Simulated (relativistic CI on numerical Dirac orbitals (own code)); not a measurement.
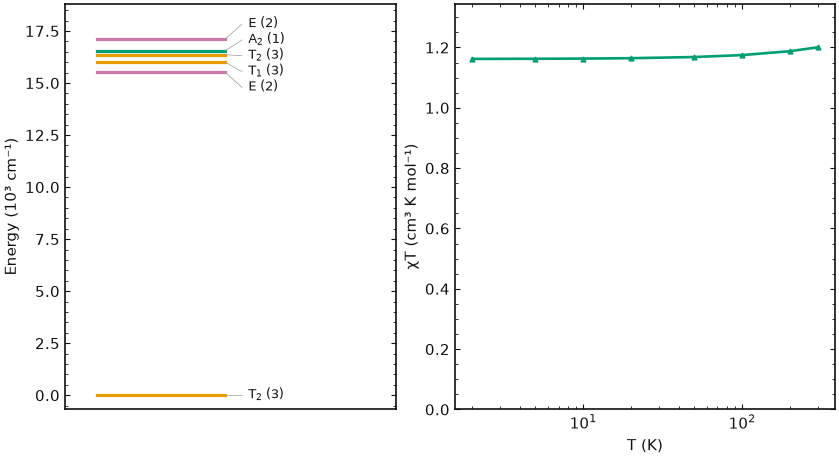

Ni²⁺ (3d⁸) in a field of Oh symmetry with 10Dq = 16,150 cm⁻¹. Labels give the double-group representation and, in brackets, the degeneracy; the lowest 6 of 20 levels are drawn. Method of calculation: Dirac CI, KLI exchange-only orbitals, Breit term, model QED, valence Slater integrals scaled by 0.85. One open-shell configuration in a parametric field without covalency; powder susceptibility by Van Vleck's formula.

> What are the ground level and the first gap?

The free ion's lowest level is ³F₄. The ground level is T₂, a triplet, with total spin S = 1.00 (from expectation values). The next level lies at 15,500 cm⁻¹ (E). The field lowers the ground state by 18,500 cm⁻¹ against the free ion. χT is 1.16 cm³ K mol⁻¹ at 2 K, 1.17 at 50 K and 1.20 at 300 K, an effective moment of 3.10 μB at room temperature.

Note: the configuration is the one typed, which at low charge need not be the free ion's ground configuration.
